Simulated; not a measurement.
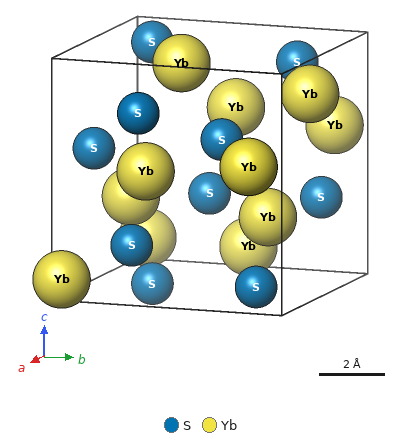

The input geometry (spheres-only view of the cell of the calculation, seen slightly off an axis).

Molecular dynamics, with input and output: YbS (part 1 of 8)

System: YbS (disordered cell, 18 atoms in the cell).
Method: DFT PBEsol, scalar-relativistic, plane waves, PAW, no spin polarisation.

It belongs to a series of runs on one base structure; here: quench, thermostat set-point from 2200 to 300 K.

### Input file
```yaml
crystal:
  lattice:
    - [7.6538041276, 0.0, 0.0]
    - [0.0, 7.6538041276, 0.0]
    - [0.0, 0.0, 7.6538041276]
  atoms:
    - { symbol: S, position: [0.9496878541, 0.3579118483, 0.7869572476] }
    - { symbol: S, position: [0.2963901969, 0.4237380893, 0.3466602798] }
    - { symbol: S, position: [0.1592189041, 0.8583699806, 0.3347713815] }
    - { symbol: S, position: [0.5914648475, 0.5873223078, 0.6313060597] }
    - { symbol: S, position: [0.1791429577, 0.7615060149, 0.8926998491] }
    - { symbol: S, position: [0.6628114116, 0.0582217325, 0.5735506831] }
    - { symbol: S, position: [0.3583918814, 0.1987951567, 0.9694795261] }
    - { symbol: S, position: [0.6780346408, 0.7684073271, 0.0476754281] }
    - { symbol: S, position: [0.7772381396, 0.264902494, 0.2052161778] }
    - { symbol: Yb, position: [0.0013775417, 0.0439144965, 0.088394156] }
    - { symbol: Yb, position: [0.0420037282, 0.4980112398, 0.0874640949] }
    - { symbol: Yb, position: [0.4410783907, 0.9144230301, 0.8155060172] }
    - { symbol: Yb, position: [0.8027266423, 0.3346724171, 0.5198269602] }
    - { symbol: Yb, position: [0.9753219997, 0.8468772142, 0.6014304266] }
    - { symbol: Yb, position: [0.621828277, 0.423282098, 0.9424377665] }
    - { symbol: Yb, position: [0.422098833, 0.7242598314, 0.2897088175] }
    - { symbol: Yb, position: [0.4425858339, 0.1367383482, 0.3418841412] }
    - { symbol: Yb, position: [0.2387526614, 0.5169887218, 0.6987675349] }
basis:
  ecutwfc: 420
kpoints:
  mp_grid: { grid: [1, 1, 1] }
hamiltonian:
  xc: pbesol
scf:
  occupations: { method: gaussian, width: 0.1 }
  convergence: { dr2_threshold: 1.0e-06 }
output:
  forces: true
  stress: true
  eigenvalues: true
md:
  timestep: 3.0
  n_steps: 240
  ensemble: nvt_langevin
  friction: 0.04
  temperature: 2200
  initial_velocities: maxwell_boltzmann
  seed: 592758
  temperature_schedule: [{ n_steps: 240, end_temperature: 300 }]
```

Machine: 8 threads of Arm Neoverse V1, 24 GiB of memory available, shared host.

Launched with:
```bash
dft run input.yaml --threads 8 --pin off --max-ram 14336MiB --backend cpu --events-out ev --progress --plain --runs-dir out
```

### Output
```
Warning: md: disabling space-group detection — thermal motion breaks the input geometry's symmetry, so no spatial operation reduces the k-mesh or symmetrises the density; time reversal is kept, so that k and −k are solved as one point where they differ and the mesh holds both, and exact exchange and, on two spinor components, a DFT+U term hold to it where the run has them: on two components no moment then forms, and a state that bears one, which a typed moment (crystal.atoms[].spin; refused beside efield: under a hybrid functional) reaches, can lie lower, under hf by electronvolts; crystal.symmetry.detect: false (a key that needs symmetry detection or time reversal refuses this as the deck is read) with time_reversal: false beside it drops time reversal too
Warning: scf.convergence.dr2_threshold = 1e-6 eV is looser than this run's default, which is 1e-7 eV or tighter. The error in the forces grows as the threshold's square root, so leave the key out unless less accurate forces are enough
Warning: output.stress: scf.convergence.dr2_threshold = 1e-6 eV is looser than the 1.8e-9 eV advised for a printed stress (1e-10 eV for each atom of the cell: 18). What an SCF threshold leaves in a stress goes as its square root, and in the free energy as the threshold itself, and one threshold admits the most on a small cell: of the crystals measured, under no hybrid functional and no lock of the moments, on runs that ended without the residual-converged pass, on stresses that held no estimate of that error, the worst erred by over 100 MPa in a component at 1e-7 eV an atom and by under 5 at 1e-10. Set scf.convergence.dr2_threshold to 1.8e-9 eV or tighter. The threshold is an SCF's pass mark: one that does not reach it within its budget of iterations ends unconverged, or closes short of it on a stop that the run arms, and scf.convergence.dr2_threshold's page says what that costs each kind of run
Engine: dft, aarch64-unknown-linux-gnu
Pseudopotentials: kind: paw
Pseudopotential: S, paw, valence charge 6, recommended cutoff 420 eV (normal), S.paw
Pseudopotential: Yb, paw, valence charge 24, recommended cutoff 420 eV (normal), Yb.paw
Functional definition: PBEsol
  exchange = pbesol_x
  correlation = pbesol_c
Crystal: 18 atoms, lattice volume = 448.365 Å³
Basis set: ecut = 420 eV, 8733 PW (Γ), exchange–correlation on 108×108×108 points (8 copies of the dense FFT grid, shifted against one another)
Bands: 162, of which v1, the nominal top of the filled ones, is band 135 counted from 1 (134 counted from 0)
Symmetry: 1 space group operations
k-points: 1
Non-local potential: S, projectors of the file, l = 0: 2, l = 1: 2, l = 2: 2
Non-local potential: Yb, projectors of the file, l = 0: 3, l = 1: 2, l = 2: 2, l = 3: 3
PAW form: soft (Blöchl's): semilocal exchange-correlation on the pseudo side does not see the compensation charge
PAW frozen core: S, regenerated for the run's functional, and the local potential with it (the file was generated under x = pbe(κ = 0.804, μ = 0.2195149727645171), c = pbe(β = 0.06672455060314922))
PAW frozen core: Yb, regenerated for the run's functional, and the local potential with it (the file was generated under x = pbe(κ = 0.804, μ = 0.2195149727645171), c = pbe(β = 0.06672455060314922))
PAW one-centre angular grid: S, 110 points (default); XC on 64 Gauss nodes
PAW one-centre angular grid: Yb, 590 points (default); XC on 64 Gauss nodes
Initial density: superposition of atomic densities (neutral atoms: chi_scale 0, normalization atom), corrected by the library's trained network
Initial wavefunctions: pseudopotential atomic-orbital guess
Functional: x = pbesol(κ = 0.804, μ = 0.12345679012345678), c = pbesol(β = 0.046)
SCF iter   1: F=—  HF=-131080.140345 eV  |F-HF|=—  |Δ(HF+E_count)|=         —  Δρ=1.32e-2  dr2=8.58e-1  ethr=1.77e-3  ⟨swp⟩=7.0  Hψ=673  notcnv=0
preconditioner: auto → LDOS  [insulator: Δε(μ)=0.162 eV  Ē_g=9.466 eV  σ=0.100 eV  W_gap=0.74  n_scr=122 (ndim 8)  ℏωp=27.8 eV  f_vac=0.067  D(μ)=17.63/eV (n_scr^D=146)  ε∞_Penn≈9.6  β→1.0]
SCF iter   2: F=—  HF=-131080.198405 eV  |F-HF|=—  |Δ(HF+E_count)|=   5.81e-2  Δρ=1.74e-2  dr2=1.18e0  ethr=3.18e-4  ⟨swp⟩=3.0  Hψ=339  notcnv=0  defer=18
SCF iter   3: F=—  HF=-131080.005232 eV  |F-HF|=—  |Δ(HF+E_count)|=   1.93e-1  Δρ=1.25e-2  dr2=8.31e-1  ethr=3.18e-4  ⟨swp⟩=3.0  Hψ=224  notcnv=0  defer=18
SCF iter   4: F=—  HF=-131080.013806 eV  |F-HF|=—  |Δ(HF+E_count)|=   8.57e-3  Δρ=1.18e-2  dr2=7.31e-1  ethr=3.08e-4  ⟨swp⟩=1.0  Hψ=187  notcnv=0  defer=2
SCF iter   5: F=—  HF=-131080.015493 eV  |F-HF|=—  |Δ(HF+E_count)|=   1.69e-3  Δρ=1.79e-2  dr2=1.63e0  ethr=2.71e-4  ⟨swp⟩=1.0  Hψ=144  notcnv=0  defer=2
SCF iter   6: F=—  HF=-131080.000035 eV  |F-HF|=—  |Δ(HF+E_count)|=   1.55e-2  Δρ=1.04e-2  dr2=5.56e-1  ethr=2.71e-4  ⟨swp⟩=1.0  Hψ=144  notcnv=0  defer=2
SCF iter   7: F=—  HF=-131079.992780 eV  |F-HF|=—  |Δ(HF+E_count)|=   7.25e-3  Δρ=6.35e-3  dr2=2.18e-1  ethr=2.06e-4  ⟨swp⟩=1.0  Hψ=144  notcnv=0  defer=2
SCF iter   8: F=—  HF=-131079.989669 eV  |F-HF|=—  |Δ(HF+E_count)|=   3.11e-3  Δρ=4.50e-3  dr2=1.10e-1  ethr=8.06e-5  ⟨swp⟩=1.0  Hψ=144  notcnv=0  defer=2
SCF iter   9: F=—  HF=-131079.988348 eV  |F-HF|=—  |Δ(HF+E_count)|=   1.32e-3  Δρ=3.30e-3  dr2=5.91e-2  ethr=4.08e-5  ⟨swp⟩=1.0  Hψ=144  notcnv=0  defer=2
SCF iter  10: F=—  HF=-131079.987067 eV  |F-HF|=—  |Δ(HF+E_count)|=   1.28e-3  Δρ=2.16e-3  dr2=2.46e-2  ethr=2.19e-5  ⟨swp⟩=1.0  Hψ=144  notcnv=0  defer=2
SCF iter  11: F=—  HF=-131079.986490 eV  |F-HF|=—  |Δ(HF+E_count)|=   5.77e-4  Δρ=1.47e-3  dr2=1.12e-2  ethr=9.10e-6  ⟨swp⟩=1.0  Hψ=144  notcnv=0  defer=2
SCF iter  12: F=—  HF=-131079.986312 eV  |F-HF|=—  |Δ(HF+E_count)|=   1.78e-4  Δρ=1.26e-3  dr2=8.35e-3  ethr=4.13e-6  ⟨swp⟩=1.0  Hψ=144  notcnv=0  defer=2
SCF iter  13: F=—  HF=-131079.986312 eV  |F-HF|=—  |Δ(HF+E_count)|=   2.51e-8  Δρ=1.13e-3  dr2=6.59e-3  ethr=3.09e-6  ⟨swp⟩=1.0  Hψ=144  notcnv=0  defer=2
SCF iter  14: F=—  HF=-131079.986234 eV  |F-HF|=—  |Δ(HF+E_count)|=   7.77e-5  Δρ=9.56e-4  dr2=4.73e-3  ethr=2.44e-6  ⟨swp⟩=1.0  Hψ=187  notcnv=0  defer=16
SCF iter  15: F=—  HF=-131079.986134 eV  |F-HF|=—  |Δ(HF+E_count)|=   1.01e-4  Δρ=7.26e-4  dr2=2.78e-3  ethr=1.75e-6  ⟨swp⟩=1.0  Hψ=144  notcnv=0  defer=16
SCF iter  16: F=—  HF=-131079.986104 eV  |F-HF|=—  |Δ(HF+E_count)|=   3.03e-5  Δρ=5.37e-4  dr2=1.51e-3  ethr=1.03e-6  ⟨swp⟩=1.0  Hψ=144  notcnv=0  defer=16
SCF iter  17: F=—  HF=-131079.986068 eV  |F-HF|=—  |Δ(HF+E_count)|=   3.59e-5  Δρ=3.07e-4  dr2=5.01e-4  ethr=5.61e-7  ⟨swp⟩=1.0  Hψ=144  notcnv=0  defer=16
SCF iter  18: F=—  HF=-131079.986051 eV  |F-HF|=—  |Δ(HF+E_count)|=   1.69e-5  Δρ=1.70e-4  dr2=1.52e-4  ethr=1.85e-7  ⟨swp⟩=1.0  Hψ=144  notcnv=0  defer=16
SCF iter  19: F=—  HF=-131079.986047 eV  |F-HF|=—  |Δ(HF+E_count)|=   3.61e-6  Δρ=5.31e-5  dr2=1.49e-5  ethr=5.64e-8  ⟨swp⟩=1.0  Hψ=144  notcnv=0  defer=16
SCF iter  20: F=—  HF=-131079.986047 eV  |F-HF|=—  |Δ(HF+E_count)|=   2.03e-7  Δρ=5.45e-5  dr2=1.60e-5  ethr=5.51e-9  ⟨swp⟩=1.0  Hψ=144  notcnv=0  defer=16
SCF iter  21: F=—  HF=-131079.986047 eV  |F-HF|=—  |Δ(HF+E_count)|=   1.36e-7  Δρ=4.44e-5  dr2=1.09e-5  ethr=5.51e-9  ⟨swp⟩=1.0  Hψ=144  notcnv=0  defer=16
SCF iter  22: F=—  HF=-131079.986047 eV  |F-HF|=—  |Δ(HF+E_count)|=   6.39e-8  Δρ=4.61e-5  dr2=1.15e-5  ethr=4.02e-9  ⟨swp⟩=1.0  Hψ=144  notcnv=0  defer=16
SCF iter  23: F=—  HF=-131079.986047 eV  |F-HF|=—  |Δ(HF+E_count)|=   2.81e-7  Δρ=2.66e-5  dr2=3.85e-6  ethr=4.02e-9  ⟨swp⟩=1.0  Hψ=144  notcnv=0  defer=16
SCF iter  24: F=—  HF=-131079.986047 eV  |F-HF|=—  |Δ(HF+E_count)|=   8.38e-8  Δρ=1.79e-5  dr2=1.68e-6  ethr=1.43e-9  ⟨swp⟩=1.0  Hψ=144  notcnv=0  defer=16
SCF iter  25: F=—  HF=-131079.986047 eV  |F-HF|=—  |Δ(HF+E_count)|=   6.02e-8  Δρ=2.28e-5  dr2=2.61e-6  ethr=3.70e-10  ⟨swp⟩=12.0  Hψ=919  notcnv=0
SCF iter  26: F=—  HF=-131079.986047 eV  |F-HF|=—  |Δ(HF+E_count)|=   7.65e-8  Δρ=1.63e-5  dr2=1.40e-6  ethr=6.23e-10  ⟨swp⟩=1.0  Hψ=144  notcnv=0
SCF iter  27: F=-131079.986046 eV  HF=-131079.986047 eV  |F-HF|=6.54e-7  |Δ(HF+E_count)|=   3.01e-8  Δρ=1.01e-5  dr2=5.34e-7  ethr=3.70e-10  ⟨swp⟩=4.0  Hψ=453  notcnv=0
SCF 1 converged in 27 iterations: F = -131079.986046 eV  dr2 = 5.34e-7
  greatest PAW one-centre occupation: 0.997 electrons in one spin orbital (limit 2), on the Yb atom at site 12 (counted from 0), in its partial waves of l = 0
md step     0: t =     0.00 fs  T =  2077.8 K (target 2200.0 K)  F+E_penalty+E_count = -131079.98604631 eV  E_kin = 4.834324 eV  P_inst = 4.9712 GPa  (27 SCF iters)
Initial density: handed on by an earlier stage of this run
Initial wavefunctions: those handed on with the density
iter 1 solved again at ethr=2.15e-5 eV; its pass at ethr=3.10e-3 eV (dr2=5.82e-2 eV) is discarded
SCF iter   1: F=—  HF=-131079.974380 eV  |F-HF|=—  |Δ(HF+E_count)|=         —  Δρ=2.54e-3  dr2=5.86e-2  ethr=2.15e-5  ⟨swp⟩=3.0  Hψ=857  notcnv=0
preconditioner: auto → LDOS  [insulator: Δε(μ)=0.190 eV  Ē_g=9.518 eV  σ=0.100 eV  W_gap=0.81  n_scr=122 (ndim 8)  ℏωp=27.8 eV  f_vac=0.064  D(μ)=15.44/eV (n_scr^D=122)  ε∞_Penn≈9.6  β→1.0]
SCF iter   2: F=—  HF=-131079.997284 eV  |F-HF|=—  |Δ(HF+E_count)|=   2.29e-2  Δρ=1.04e-2  dr2=5.09e-1  ethr=2.15e-5  ⟨swp⟩=4.0  Hψ=339  notcnv=0  recentre
SCF iter   3: F=—  HF=-131079.961221 eV  |F-HF|=—  |Δ(HF+E_count)|=   3.61e-2  Δρ=1.43e-3  dr2=1.27e-2  ethr=2.15e-5  ⟨swp⟩=3.0  Hψ=321  notcnv=0
SCF iter   4: F=—  HF=-131079.960684 eV  |F-HF|=—  |Δ(HF+E_count)|=   5.37e-4  Δρ=1.09e-3  dr2=5.37e-3  ethr=4.69e-6  ⟨swp⟩=2.0  Hψ=163  notcnv=0
SCF iter   5: F=—  HF=-131079.960387 eV  |F-HF|=—  |Δ(HF+E_count)|=   2.97e-4  Δρ=5.87e-4  dr2=2.20e-3  ethr=1.99e-6  ⟨swp⟩=2.0  Hψ=213  notcnv=0
SCF iter   6: F=—  HF=-131079.960268 eV  |F-HF|=—  |Δ(HF+E_count)|=   1.18e-4  Δρ=4.41e-4  dr2=1.13e-3  ethr=8.17e-7  ⟨swp⟩=2.0  Hψ=170  notcnv=0
SCF iter   7: F=—  HF=-131079.960246 eV  |F-HF|=—  |Δ(HF+E_count)|=   2.25e-5  Δρ=4.01e-4  dr2=8.92e-4  ethr=4.20e-7  ⟨swp⟩=1.0  Hψ=162  notcnv=0
SCF iter   8: F=—  HF=-131079.960195 eV  |F-HF|=—  |Δ(HF+E_count)|=   5.14e-5  Δρ=3.36e-4  dr2=6.03e-4  ethr=3.30e-7  ⟨swp⟩=2.0  Hψ=163  notcnv=0
SCF iter   9: F=—  HF=-131079.960172 eV  |F-HF|=—  |Δ(HF+E_count)|=   2.27e-5  Δρ=2.87e-4  dr2=4.25e-4  ethr=2.23e-7  ⟨swp⟩=2.0  Hψ=182  notcnv=0
SCF iter  10: F=—  HF=-131079.960158 eV  |F-HF|=—  |Δ(HF+E_count)|=   1.34e-5  Δρ=1.60e-4  dr2=1.29e-4  ethr=1.57e-7  ⟨swp⟩=2.0  Hψ=172  notcnv=0
SCF iter  11: F=—  HF=-131079.960153 eV  |F-HF|=—  |Δ(HF+E_count)|=   5.46e-6  Δρ=9.75e-5  dr2=4.70e-5  ethr=4.78e-8  ⟨swp⟩=2.0  Hψ=188  notcnv=0
SCF iter  12: F=—  HF=-131079.960156 eV  |F-HF|=—  |Δ(HF+E_count)|=   2.96e-6  Δρ=1.08e-4  dr2=5.84e-5  ethr=1.74e-8  ⟨swp⟩=2.0  Hψ=186  notcnv=0
SCF iter  13: F=—  HF=-131079.960154 eV  |F-HF|=—  |Δ(HF+E_count)|=   2.02e-6  Δρ=7.96e-5  dr2=3.31e-5  ethr=1.74e-8  ⟨swp⟩=1.0  Hψ=162  notcnv=0
SCF iter  14: F=—  HF=-131079.960153 eV  |F-HF|=—  |Δ(HF+E_count)|=   1.15e-6  Δρ=5.90e-5  dr2=1.93e-5  ethr=1.23e-8  ⟨swp⟩=1.0  Hψ=162  notcnv=0
SCF iter  15: F=—  HF=-131079.960153 eV  |F-HF|=—  |Δ(HF+E_count)|=   2.02e-7  Δρ=5.27e-5  dr2=1.54e-5  ethr=7.14e-9  ⟨swp⟩=1.0  Hψ=162  notcnv=0
SCF iter  16: F=—  HF=-131079.960152 eV  |F-HF|=—  |Δ(HF+E_count)|=   1.33e-7  Δρ=4.91e-5  dr2=1.35e-5  ethr=5.72e-9  ⟨swp⟩=1.0  Hψ=162  notcnv=0
SCF iter  17: F=—  HF=-131079.960153 eV  |F-HF|=—  |Δ(HF+E_count)|=   5.19e-7  Δρ=6.12e-5  dr2=1.98e-5  ethr=5.02e-9  ⟨swp⟩=2.0  Hψ=169  notcnv=0
SCF iter  18: F=—  HF=-131079.960152 eV  |F-HF|=—  |Δ(HF+E_count)|=   5.70e-7  Δρ=4.42e-5  dr2=1.06e-5  ethr=5.02e-9  ⟨swp⟩=1.0  Hψ=162  notcnv=0
SCF iter  19: F=—  HF=-131079.960152 eV  |F-HF|=—  |Δ(HF+E_count)|=   7.11e-8  Δρ=3.72e-5  dr2=7.44e-6  ethr=3.93e-9  ⟨swp⟩=1.0  Hψ=162  notcnv=0
SCF iter  20: F=—  HF=-131079.960152 eV  |F-HF|=—  |Δ(HF+E_count)|=   2.19e-7  Δρ=3.27e-5  dr2=5.87e-6  ethr=2.76e-9  ⟨swp⟩=2.0  Hψ=170  notcnv=0
SCF iter  21: F=—  HF=-131079.960152 eV  |F-HF|=—  |Δ(HF+E_count)|=   7.03e-8  Δρ=3.75e-5  dr2=7.67e-6  ethr=2.18e-9  ⟨swp⟩=2.0  Hψ=163  notcnv=0
SCF iter  22: F=—  HF=-131079.960152 eV  |F-HF|=—  |Δ(HF+E_count)|=   1.53e-7  Δρ=3.25e-5  dr2=5.68e-6  ethr=2.18e-9  ⟨swp⟩=1.0  Hψ=162  notcnv=0
SCF iter  23: F=—  HF=-131079.960152 eV  |F-HF|=—  |Δ(HF+E_count)|=   8.13e-8  Δρ=3.26e-5  dr2=5.73e-6  ethr=2.10e-9  ⟨swp⟩=1.0  Hψ=162  notcnv=0
SCF iter  24: F=—  HF=-131079.960152 eV  |F-HF|=—  |Δ(HF+E_count)|=   1.31e-7  Δρ=3.06e-5  dr2=5.12e-6  ethr=2.10e-9  ⟨swp⟩=1.0  Hψ=162  notcnv=0
SCF iter  25: F=—  HF=-131079.960152 eV  |F-HF|=—  |Δ(HF+E_count)|=   5.12e-8  Δρ=2.56e-5  dr2=3.38e-6  ethr=1.90e-9  ⟨swp⟩=1.0  Hψ=162  notcnv=0
SCF iter  26: F=—  HF=-131079.960152 eV  |F-HF|=—  |Δ(HF+E_count)|=   5.44e-7  Δρ=4.80e-5  dr2=1.10e-5  ethr=1.25e-9  ⟨swp⟩=2.0  Hψ=218  notcnv=0  recentre
SCF iter  27: F=—  HF=-131079.960152 eV  |F-HF|=—  |Δ(HF+E_count)|=   2.34e-7  Δρ=3.95e-5  dr2=7.46e-6  ethr=1.25e-9  ⟨swp⟩=1.0  Hψ=162  notcnv=0
SCF iter  28: F=—  HF=-131079.960152 eV  |F-HF|=—  |Δ(HF+E_count)|=   2.27e-7  Δρ=3.02e-5  dr2=4.52e-6  ethr=1.25e-9  ⟨swp⟩=1.0  Hψ=162  notcnv=0
SCF iter  29: F=—  HF=-131079.960152 eV  |F-HF|=—  |Δ(HF+E_count)|=   1.98e-7  Δρ=1.75e-5  dr2=1.69e-6  ethr=1.25e-9  ⟨swp⟩=1.0  Hψ=162  notcnv=0
SCF iter  30: F=—  HF=-131079.960152 eV  |F-HF|=—  |Δ(HF+E_count)|=   2.37e-8  Δρ=1.75e-5  dr2=1.67e-6  ethr=6.27e-10  ⟨swp⟩=1.0  Hψ=162  notcnv=0
SCF iter  31: F=-131079.960151 eV  HF=-131079.960152 eV  |F-HF|=5.74e-7  |Δ(HF+E_count)|=   5.25e-8  Δρ=8.97e-6  dr2=4.53e-7  ethr=3.70e-10  ⟨swp⟩=4.0  Hψ=620  notcnv=0
SCF 2 converged in 31 iterations: F = -131079.960151 eV  dr2 = 4.53e-7
[... from here on the iterations of each SCF are left out, up to the last one ...]
md step     1: t =     3.00 fs  T =  2212.7 K (target 2196.0 K)  F+E_penalty+E_count = -131079.96015112 eV  E_kin = 5.148257 eV  P_inst = 5.1360 GPa  (31 SCF iters)
[... from here on the SCF iterations and repeated set-up lines of each step are left out, up to the last step ...]
SCF 3 converged in 17 iterations: F = -131079.948941 eV  dr2 = 7.00e-7
md step     2: t =     6.00 fs  T =  2092.2 K (target 2188.1 K)  F+E_penalty+E_count = -131079.94894085 eV  E_kin = 4.867779 eV  P_inst = 5.1179 GPa  (17 SCF iters)
SCF 4 converged in 16 iterations: F = -131079.982135 eV  dr2 = 9.10e-7
md step     3: t =     9.00 fs  T =  1675.9 K (target 2180.2 K)  F+E_penalty+E_count = -131079.98213513 eV  E_kin = 3.899221 eV  P_inst = 4.8930 GPa  (16 SCF iters)
SCF 5 converged in 24 iterations: F = -131080.017919 eV  dr2 = 8.60e-7
md step     4: t =    12.00 fs  T =  1625.9 K (target 2172.3 K)  F+E_penalty+E_count = -131080.01791879 eV  E_kin = 3.782931 eV  P_inst = 4.8740 GPa  (24 SCF iters)
SCF 6 converged in 12 iterations: F = -131080.042554 eV  dr2 = 6.87e-7
md step     5: t =    15.00 fs  T =  1613.4 K (target 2164.4 K)  F+E_penalty+E_count = -131080.04255387 eV  E_kin = 3.753817 eV  P_inst = 4.8914 GPa  (12 SCF iters)
SCF 7 converged in 29 iterations: F = -131079.993746 eV  dr2 = 5.73e-7
md step     6: t =    18.00 fs  T =  1306.1 K (target 2156.5 K)  F+E_penalty+E_count = -131079.99374573 eV  E_kin = 3.038936 eV  P_inst = 4.8050 GPa  (29 SCF iters)
SCF 8 converged in 16 iterations: F = -131079.889247 eV  dr2 = 3.68e-7
md step     7: t =    21.00 fs  T =  1522.6 K (target 2148.5 K)  F+E_penalty+E_count = -131079.88924719 eV  E_kin = 3.542637 eV  P_inst = 5.0428 GPa  (16 SCF iters)
SCF 9 converged in 18 iterations: F = -131079.790666 eV  dr2 = 6.41e-7
md step     8: t =    24.00 fs  T =  1431.8 K (target 2140.6 K)  F+E_penalty+E_count = -131079.79066645 eV  E_kin = 3.331416 eV  P_inst = 5.0986 GPa  (18 SCF iters)
SCF 10 converged in 22 iterations: F = -131079.767050 eV  dr2 = 9.24e-7
md step     9: t =    27.00 fs  T =  1701.8 K (target 2132.7 K)  F+E_penalty+E_count = -131079.76705026 eV  E_kin = 3.959449 eV  P_inst = 5.2968 GPa  (22 SCF iters)
SCF 11 converged in 50 iterations: F = -131079.814293 eV  dr2 = 1.01e-7
md step    10: t =    30.00 fs  T =  2003.6 K (target 2124.8 K)  F+E_penalty+E_count = -131079.81429284 eV  E_kin = 4.661673 eV  P_inst = 5.4227 GPa  (50 SCF iters)
SCF 12 converged in 15 iterations: F = -131079.839985 eV  dr2 = 7.69e-7
md step    11: t =    33.00 fs  T =  1960.7 K (target 2116.9 K)  F+E_penalty+E_count = -131079.83998541 eV  E_kin = 4.562002 eV  P_inst = 5.3357 GPa  (15 SCF iters)
SCF 13 converged in 12 iterations: F = -131079.815922 eV  dr2 = 9.69e-7
md step    12: t =    36.00 fs  T =  2499.2 K (target 2109.0 K)  F+E_penalty+E_count = -131079.81592179 eV  E_kin = 5.814884 eV  P_inst = 5.6047 GPa  (12 SCF iters)
SCF 14 converged in 19 iterations: F = -131079.728555 eV  dr2 = 9.66e-7
```

The PBEsol dynamics run behind this (18 atoms in its input) took 8.9 min (wall time) on 8 threads of Arm Neoverse V1. The machine was shared with other jobs. The program was a development build.
